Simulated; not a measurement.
# Pt: structure types compared, part 2 of 4

Which of 2 starting structures gives the lowest energy for Pt? Each is relaxed alike.

DFT r2SCAN, scalar-relativistic, plane waves, PAW. Earlier steps stand in the parts before.

**4. Relaxing cell and atoms (candidate A)**

input.yaml

```yaml
crystal:
  lattice:
    - [0.0, 1.9687207186, 1.9687207186]
    - [1.9687207186, 0.0, 1.9687207186]
    - [1.9687207186, 1.9687207186, 0.0]
  atoms:
    - { symbol: Pt, position: [0.0, 0.0, 0.0] }
basis:
  ecutwfc: 500
kpoints:
  mp_grid: { grid: [24, 24, 24] }
hamiltonian:
  xc: r2scan
scf:
  occupations: { method: gaussian, width: 0.1 }
output:
  forces: true
  stress: true
  eigenvalues: true
relax:
  adjacent_minimum: "off"
  f_tol: 0.01
  max_steps: 80
  cell: { stress_tol: 0.05 }
```

Log:

```text
Warning: RAYON_NUM_THREADS=1 ignored (pool sized by the plan → 1); use --threads N
Engine: dft, x86_64-unknown-linux-gnu
Pseudopotentials: kind: paw
Pseudopotential: Pt, paw, valence charge 18, recommended cutoff 500 eV (meta_gga), Pt.paw
Functional definition: r2SCAN
  parameter k0 = 0.174
  parameter k1 = 0.065
  parameter a1 = 4.9479
  exchange = r2scan_x(k0 = k0, k1 = k1, a1 = a1)
  correlation = r2scan_c
Crystal: 1 atoms, lattice volume = 15.261 Å³
Basis set: ecut = 500 eV, 387 PW (Γ), exchange–correlation on 96×96×96 points (64 copies of the dense FFT grid, shifted against one another)
Bands: 13, of which v1, the nominal top of the filled ones, is band 9 counted from 1 (8 counted from 0)
Symmetry: 48 space group operations
Space group: Fm-3m (ITA 225), of the structure as read, at distance tolerance 2.5e-5 Å
k-points: 413 of 13824
Non-local potential: Pt, projectors of the file, l = 0: 3, l = 1: 2, l = 2: 2, l = 3: 1
PAW form: soft (Blöchl's): semilocal exchange-correlation on the pseudo side does not see the compensation charge
PAW frozen core: Pt, regenerated for the run's functional (the file was generated under x = pbe(κ = 0.804, μ = 0.2195149727645171), c = pbe(β = 0.06672455060314922))
PAW one-centre angular grid: Pt, 590 points (default); XC on 160 Gauss nodes
Initial density: superposition of atomic densities (neutral atoms: chi_scale 0, normalization atom), corrected by the library's trained network
Initial wavefunctions: pseudopotential atomic-orbital guess
Functional: x = r2scan, c = r2scan; τ floored in thin density (d = 2e-4 eV/Å³)
SCF iter   1: F=—  HF=-12536.786207 eV  |F-HF|=—  |Δ(HF+E_count)|=         —  Δρ=1.36e-2  dr2=2.13e-2  dr2_τ=1.13e-2  ethr=1.77e-3  ⟨swp⟩=5.0  Hψ=29270  notcnv=0
preconditioner: auto → none  [metal: Δε(μ)=0.003 eV  Ē_g=14.786 eV  σ=0.100 eV  W_gap=0.02  n_scr=8 (ndim 8)  ℏωp=30.1 eV  f_vac=0.000  D(μ)=2.10/eV (n_scr^D=26)  sad-step TF]
SCF iter   2: F=—  HF=-12536.790848 eV  |F-HF|=—  |Δ(HF+E_count)|=   4.64e-3  Δρ=6.57e-3  dr2=4.07e-3  dr2_τ=6.35e-4  ethr=1.18e-4  ⟨swp⟩=2.0  Hψ=9528  notcnv=0  defer=4
SCF iter   3: F=—  HF=-12536.791266 eV  |F-HF|=—  |Δ(HF+E_count)|=   4.18e-4  Δρ=1.19e-3  dr2=1.28e-4  dr2_τ=8.44e-6  ethr=2.26e-5  ⟨swp⟩=2.1  Hψ=7060  notcnv=0  defer=4
SCF iter   4: F=—  HF=-12536.791316 eV  |F-HF|=—  |Δ(HF+E_count)|=   5.01e-5  Δρ=2.10e-4  dr2=5.40e-6  dr2_τ=6.37e-7  ethr=7.13e-7  ⟨swp⟩=2.0  Hψ=7366  notcnv=0  defer=4
SCF iter   5: F=—  HF=-12536.791321 eV  |F-HF|=—  |Δ(HF+E_count)|=   4.83e-6  Δρ=3.86e-5  dr2=1.10e-7  dr2_τ=1.43e-8  ethr=3.00e-8  ⟨swp⟩=2.8  Hψ=9168  notcnv=0  defer=4
SCF iter   6: F=-12536.791321 eV  HF=-12536.791321 eV  |F-HF|=1.13e-8  |Δ(HF+E_count)|=   8.66e-8  Δρ=1.87e-5  dr2=2.65e-8  dr2_τ=2.32e-9  ethr=5.56e-10  ⟨swp⟩=4.7  Hψ=20043  notcnv=0
SCF 1 converged in 6 iterations: F = -12536.791321 eV  dr2 = 2.65e-8
relax step   1: F+E_penalty+E_count = -12536.79132123 eV  Δ(F+E_penalty+E_count) = +0.000e0 eV  max|allowed force component| = 0.000e0 eV/Å  Δτ_max = 0.0000 Å  P = +0.539 GPa  Ω = 15.261 Å³  (6 SCF iters, dr2 threshold 1.00e-7 eV, accepted)
Crystal: 1 atoms, lattice volume = 15.346 Å³
Initial density: handed on by an earlier stage of this run
Initial wavefunctions: those handed on with the density
iter 1 solved again at ethr=2.95e-7 eV; its pass at ethr=3.10e-3 eV (dr2=5.31e-5 eV) is discarded
SCF iter   1: F=—  HF=-12536.790060 eV  |F-HF|=—  |Δ(HF+E_count)|=         —  Δρ=6.58e-4  dr2=6.40e-5  dr2_τ=1.13e-3  ethr=2.95e-7  ⟨swp⟩=2.0  Hψ=34724  notcnv=0
preconditioner: auto → none  [metal: Δε(μ)=0.009 eV  Ē_g=14.678 eV  σ=0.100 eV  W_gap=0.05  n_scr=8 (ndim 8)  ℏωp=30.0 eV  f_vac=0.000  D(μ)=2.07/eV (n_scr^D=26)]
SCF iter   2: F=—  HF=-12536.791177 eV  |F-HF|=—  |Δ(HF+E_count)|=   1.12e-3  Δρ=5.30e-4  dr2=3.75e-5  dr2_τ=9.20e-6  ethr=2.95e-7  ⟨swp⟩=2.0  Hψ=8408  notcnv=0
SCF iter   3: F=—  HF=-12536.791166 eV  |F-HF|=—  |Δ(HF+E_count)|=   1.13e-5  Δρ=2.12e-4  dr2=4.67e-6  dr2_τ=6.73e-7  ethr=2.08e-7  ⟨swp⟩=2.4  Hψ=7679  notcnv=0
SCF iter   4: F=—  HF=-12536.791166 eV  |F-HF|=—  |Δ(HF+E_count)|=   3.05e-7  Δρ=9.68e-5  dr2=1.49e-6  dr2_τ=1.05e-7  ethr=2.59e-8  ⟨swp⟩=2.0  Hψ=8505  notcnv=0
SCF iter   5: F=—  HF=-12536.791165 eV  |F-HF|=—  |Δ(HF+E_count)|=   3.18e-7  Δρ=4.78e-5  dr2=3.61e-7  dr2_τ=1.25e-8  ethr=8.27e-9  ⟨swp⟩=1.5  Hψ=6230  notcnv=0
SCF iter   6: F=-12536.791165 eV  HF=-12536.791165 eV  |F-HF|=4.27e-8  |Δ(HF+E_count)|=   8.23e-8  Δρ=1.98e-5  dr2=6.16e-8  dr2_τ=2.90e-9  ethr=5.56e-10  ⟨swp⟩=4.0  Hψ=17613  notcnv=0
SCF 2 converged in 6 iterations: F = -12536.791165 eV  dr2 = 6.16e-8
relax step   2: F+E_penalty+E_count = -12536.79116531 eV  Δ(F+E_penalty+E_count) = +1.559e-4 eV  max|allowed force component| = 0.000e0 eV/Å  Δτ_max = 0.0000 Å  P = -0.971 GPa  Ω = 15.346 Å³  energy of the carried Pulay correction = -3.842e-5 eV  (6 SCF iters, dr2 threshold 1.00e-7 eV, rejected (line search))
Crystal: 1 atoms, lattice volume = 15.291 Å³
iter 1 solved again at ethr=1.11e-7 eV; its pass at ethr=3.10e-3 eV (dr2=2.00e-5 eV) is discarded
SCF iter   1: F=—  HF=-12536.790901 eV  |F-HF|=—  |Δ(HF+E_count)|=         —  Δρ=4.02e-4  dr2=2.33e-5  dr2_τ=4.70e-4  ethr=1.11e-7  ⟨swp⟩=2.0  Hψ=34762  notcnv=0
preconditioner: auto → none  [metal: Δε(μ)=0.008 eV  Ē_g=14.729 eV  σ=0.100 eV  W_gap=0.05  n_scr=8 (ndim 8)  ℏωp=30.0 eV  f_vac=0.000  D(μ)=2.06/eV (n_scr^D=26)]
SCF iter   2: F=—  HF=-12536.791364 eV  |F-HF|=—  |Δ(HF+E_count)|=   4.63e-4  Δρ=3.23e-4  dr2=1.39e-5  dr2_τ=3.35e-6  ethr=1.11e-7  ⟨swp⟩=2.0  Hψ=8424  notcnv=0
SCF iter   3: F=—  HF=-12536.791359 eV  |F-HF|=—  |Δ(HF+E_count)|=   5.45e-6  Δρ=1.31e-4  dr2=1.76e-6  dr2_τ=2.53e-7  ethr=7.70e-8  ⟨swp⟩=2.3  Hψ=7633  notcnv=0
SCF iter   4: F=—  HF=-12536.791358 eV  |F-HF|=—  |Δ(HF+E_count)|=   5.04e-7  Δρ=5.96e-5  dr2=5.57e-7  dr2_τ=3.85e-8  ethr=9.79e-9  ⟨swp⟩=2.0  Hψ=8505  notcnv=0
SCF iter   5: F=—  HF=-12536.791358 eV  |F-HF|=—  |Δ(HF+E_count)|=   1.19e-7  Δρ=2.85e-5  dr2=1.28e-7  dr2_τ=4.40e-9  ethr=3.10e-9  ⟨swp⟩=1.8  Hψ=6887  notcnv=0
SCF iter   6: F=—  HF=-12536.791358 eV  |F-HF|=—  |Δ(HF+E_count)|=   2.90e-8  Δρ=1.16e-5  dr2=2.11e-8  dr2_τ=9.76e-10  ethr=7.11e-10  ⟨swp⟩=2.0  Hψ=7289  notcnv=0
SCF iter   7: F=—  HF=-12536.791358 eV  |F-HF|=—  |Δ(HF+E_count)|=   4.93e-9  Δρ=5.07e-6  dr2=4.02e-9  dr2_τ=2.28e-10  ethr=1.17e-10  ⟨swp⟩=1.9  Hψ=7091  notcnv=0
SCF iter   8: F=—  HF=-12536.791358 eV  |F-HF|=—  |Δ(HF+E_count)|=   1.10e-9  Δρ=1.50e-6  dr2=3.49e-10  dr2_τ=2.08e-11  ethr=2.23e-11  ⟨swp⟩=2.4  Hψ=7564  notcnv=0
SCF iter   9: F=—  HF=-12536.791358 eV  |F-HF|=—  |Δ(HF+E_count)|=  1.00e-10  Δρ=2.77e-7  dr2=1.18e-11  dr2_τ=7.15e-13  ethr=1.94e-12  ⟨swp⟩=2.3  Hψ=7423  notcnv=0
SCF iter  10: F=-12536.791358 eV  HF=-12536.791358 eV  |F-HF|=1.09e-11  |Δ(HF+E_count)|=  5.46e-12  Δρ=5.90e-9  dr2=9.79e-16  dr2_τ=5.31e-15  ethr=1.00e-12  ⟨swp⟩=5.0  Hψ=20162  notcnv=0
SCF 3 converged in 10 iterations: F = -12536.791358 eV  dr2 = 9.79e-16
relax step   3: F+E_penalty+E_count = -12536.79135793 eV  Δ(F+E_penalty+E_count) = -3.670e-5 eV  max|allowed force component| = 0.000e0 eV/Å  Δτ_max = 0.0000 Å  P = -0.005 GPa  Ω = 15.291 Å³  energy of the carried Pulay correction = -1.369e-5 eV  (10 SCF iters, accepted)
Initial wavefunctions: pseudopotential atomic-orbital guess (no wavefunctions were taken with the density)
iter 1 solved again at ethr=2.01e-9 eV; its pass at ethr=3.10e-3 eV (dr2=3.62e-7 eV) is discarded
SCF iter   1: F=—  HF=-12536.791373 eV  |F-HF|=—  |Δ(HF+E_count)|=         —  Δρ=6.05e-6  dr2=6.92e-10  dr2_τ=8.20e-9  ethr=2.01e-9  ⟨swp⟩=3.6  Hψ=46351  notcnv=0
preconditioner: auto → none  [metal: Δε(μ)=0.009 eV  Ē_g=14.725 eV  σ=0.100 eV  W_gap=0.05  n_scr=8 (ndim 8)  ℏωp=30.0 eV  f_vac=0.000  D(μ)=2.06/eV (n_scr^D=26)]
SCF iter   2: F=—  HF=-12536.791373 eV  |F-HF|=—  |Δ(HF+E_count)|=   6.61e-9  Δρ=2.89e-6  dr2=1.46e-10  dr2_τ=2.11e-10  ethr=3.85e-12  ⟨swp⟩=2.2  Hψ=8044  notcnv=0
SCF iter   3: F=-12536.791373 eV  HF=-12536.791373 eV  |F-HF|=1.82e-12  |Δ(HF+E_count)|=  2.29e-10  Δρ=2.15e-7  dr2=1.35e-12  dr2_τ=2.50e-12  ethr=1.00e-12  ⟨swp⟩=3.5  Hψ=25516  notcnv=0
SCF 4 converged in 3 iterations: F = -12536.791373 eV  dr2 = 1.35e-12
relax step   4: F+E_penalty+E_count = -12536.79137310 eV  Δ(F+E_penalty+E_count) = -1.517e-5 eV  max|allowed force component| = 0.000e0 eV/Å  Δτ_max = 0.0000 Å  P = -0.004 GPa  Ω = 15.291 Å³  stress off target by 3.70e-3 GPa  SCF on the basis re-selected at this cell (its energy is not comparable with the rows above)  (3 SCF iters)
basis re-selected at this cell: Δ(F+E_penalty+E_count) = -1.517e-5 eV, ΔP = +0.001 GPa vs the last step (what re-selecting the basis moved, of the pressure what is left beyond the Pulay correction that the steps carried, after the strain that the cell walked since its last selection, with what the two solves' SCF thresholds leave and, on support functions, any second-order correction that the steps lacked; it is no measure of the basis error at this ecutwfc). This SCF's stress stands 3.70e-3 GPa from its target on what of the cell is left free (relax.cell.stress_tol is 5.00e-2 GPa) and its largest allowed force component is 0.00e0 eV/Å (relax.f_tol is 1.00e-2 eV/Å): within both
SCF converged after 3 iterations
Free energy (F): -12536.791373 eV
Harris-Foulkes:  -12536.791373 eV  (|F-HF|=1.82e-12)
Internal energy: -12536.781082 eV  (E = F + TS)
E sigma→0 (E₀):  -12536.786228 eV
Entropy (-TS):   -0.010291 eV (-10.291 meV/atom)
Fermi energy:    22.689285 eV
--- Per-component energies (eV) ---
  E_band       = -153.572255
  E_kinetic    = 637.887074
  E_local      = -1484.000946  (includes V_loc(G=0)·N_el)
  E_nonlocal   = 202.024996
  E_hartree    = 552.120098
  E_xc         = -250.198977
  E_vxc        = -337.649194  (∫ρ·V_xc dr)
  E_paw        = -9479.869223  (= ΣΔE_a)
  E_vpaw       = -297.642619  (= ΣTr[D̂ρ^β])
  E_aug_tail   = 0.000152  (compensation charges beyond the density's cutoff)
  E_vtau       = 21.568049  (kinetic-family band-sum trace: ∫τ·v_τ [+ j·A + Jᵃ·Aᵃ] dr)
  E_ewald      = -2714.512761
  E_core_change = -0.231494  (= ΣΔE_core)
  E_smearing   = -0.010291  (= −TS)
  E_closure    = -0.000000  (closes the sum)
  Σ components = -12536.791373   (vs F -12536.791373, Δ=0.00e0)
--- Forces (eV/Å), atoms counted from 1 ---
  atom   1  Pt    -0.00000000    -0.00000000    -0.00000000
  max |Σ_I F_I| component: 4.93e-31 eV/Å
--- Stress (GPa, compression-positive) ---
       -0.003702      -0.000000      -0.000000
       -0.000000      -0.003702      -0.000000
       -0.000000      -0.000000      -0.003702
  P = ⅓ Tr σ = -0.0037 GPa (-0.037 kbar)
--- Band table (eV; the first three rows and the last of 413) ---
  k-point 0: bands = ["-77.8018", "-31.1841", "-31.1841", "-31.1841", "12.3894", "18.8687", "18.8687", "18.8687", "20.9837", "20.9837", "38.0890", "43.1725", "43.1725"]
  k-point 1: bands = ["-77.8012", "-31.1926", "-31.1854", "-31.1854", "12.4620", "18.8366", "18.8978", "18.8978", "20.9676", "20.9676", "38.1994", "42.7842", "43.2801"]
  k-point 2: bands = ["-77.7994", "-31.2174", "-31.1889", "-31.1889", "12.6761", "18.7482", "18.9788", "18.9788", "20.9270", "20.9270", "38.5136", "41.8591", "43.5972"]
  k-point 412: bands = ["-77.7546", "-31.5065", "-31.5065", "-31.3706", "16.9991", "18.1034", "18.1034", "20.6419", "23.2181", "30.1646", "31.3521", "31.3521", "35.2859"]
--- Relaxed structure (3 steps of the walk, 2 accepted, 1 SCFs on fresh bases) ---
  F+E_penalty+E_count = -12536.79137310 eV   max|allowed force component| = 0.000e0 eV/Å   (the final SCF, on the basis selected at the relaxed cell)
  cell:  # Å, volume = 15.2913 Å³
    - [0.0, 1.9700225915440819, 1.9700225915440819]
    - [1.9700225915440819, 1.5286116098686772e-34, 1.9700225915440819]
    - [1.9700225915440819, 1.9700225915440819, 4.0762976263164716e-34]
  atoms:
    - { symbol: Pt, position: [0.0, 0.0, 0.0] }
```

Wall time 85 s (1 thread of an x86-64 CPU, shared host); peak memory 0.52 GiB.

Relaxation path:

```
step  E - E(step 1) (eV/cell)  largest force component (eV/Å)  pressure (GPa)  volume (Å³)
   1                   0.0000                          0.0000            0.54        15.26
   2                   0.0002                          0.0000           -0.97        15.35
   3                   0.0000                          0.0000            0.00        15.29
   4                  -0.0001                          0.0000            0.00        15.29
```

Step 1 is the start. Step 4 repeats the geometry before it on a plane-wave basis chosen anew for that cell, so its energy need not be comparable with the rows above.

Lengths and angles in the start's conventional setting:

|  | before | after | change |
| --- | --- | --- | --- |
| a (Å) | 3.937 | 3.940 | +0.1 % |
| b (Å) | 3.937 | 3.940 | +0.1 % |
| c (Å) | 3.937 | 3.940 | +0.1 % |
| volume (Å³/atom) | 15.26 | 15.29 | +0.2 % |
| shortest distance (Å) | 2.784 | 2.786 | +0.1 % |
| space group (0.01 Å) | Fm-3m | Fm-3m | same |

Forces and stress were held to the start's 48 operations: a distortion of lower symmetry was not tested.

**5. Candidate B: simple cubic type (Pm-3m, No. 221)**

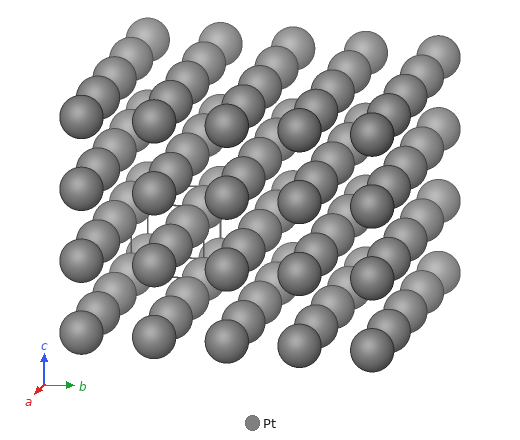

The start of candidate B, seen slightly off an axis (platinum grey); 4×4×3 cells, with atoms on the faces drawn twice.

```cif
data_structure
_symmetry_space_group_name_H-M 'Pm-3m'
_symmetry_Int_Tables_number 221
_cell_length_a 2.5488
_cell_length_b 2.5488
_cell_length_c 2.5488
_cell_angle_alpha 90.000
_cell_angle_beta 90.000
_cell_angle_gamma 90.000
_cell_volume 16.56
loop_
_atom_site_label
_atom_site_type_symbol
_atom_site_symmetry_multiplicity
_atom_site_Wyckoff_symbol
_atom_site_fract_x
_atom_site_fract_y
_atom_site_fract_z
_atom_site_occupancy
Pt1 Pt 1 a 0.00000 0.00000 0.00000 1
```

**6. A first look at the start (candidate B)**

input.yaml

```yaml
crystal:
  lattice:
    - [2.5488412403, 0.0, 0.0]
    - [0.0, 2.5488412403, 0.0]
    - [0.0, 0.0, 2.5488412403]
  atoms:
    - { symbol: Pt, position: [0.0, 0.0, 0.0] }
basis:
  ecutwfc: 500
kpoints:
  mp_grid: { grid: [8, 8, 8] }
hamiltonian:
  xc: r2scan
scf:
  occupations: { method: gaussian, width: 0.1 }
  lower_state_search: "off"
output:
  forces: true
  stress: true
  eigenvalues: true
```

Log, shortened:

```text
Warning: RAYON_NUM_THREADS=1 ignored (pool sized by the plan → 1); use --threads N
[...]
[... 3 set-up lines as earlier in the session ...]
[...]
Crystal: 1 atoms, lattice volume = 16.559 Å³
Basis set: ecut = 500 eV, 437 PW (Γ), exchange–correlation on 80×80×80 points (64 copies of the dense FFT grid, shifted against one another)
[...]
--- Forces (eV/Å), atoms counted from 1 ---
  atom   1  Pt    -0.00000000     0.00000000     0.00000000
[...]
--- Stress (GPa, compression-positive) ---
       16.166837      -0.000000       0.000000
        0.000000      16.166837       0.000000
        0.000000       0.000000      16.166837
  P = ⅓ Tr σ = 16.1668 GPa (161.668 kbar)
--- Band table (eV; the first three rows and the last of 35) ---
  k-point 0: bands = ["-79.9489", "-33.2752", "-33.2752", "-33.2752", "11.0622", "13.8157", "13.8157", "20.7308", "20.7308", "20.7308", "36.7970", "36.7970", "36.7970"]
[...]
```

Wall time 2.5 s (1 thread of an x86-64 CPU, shared host); peak memory 0.36 GiB.

From the probe: pressure 16.2 GPa, largest force 0.00 eV/Å, gap on this mesh none (metal). Stress or forces are large, so a loose relaxation on a coarse mesh comes first.

(Continued in part 3 of 4.)
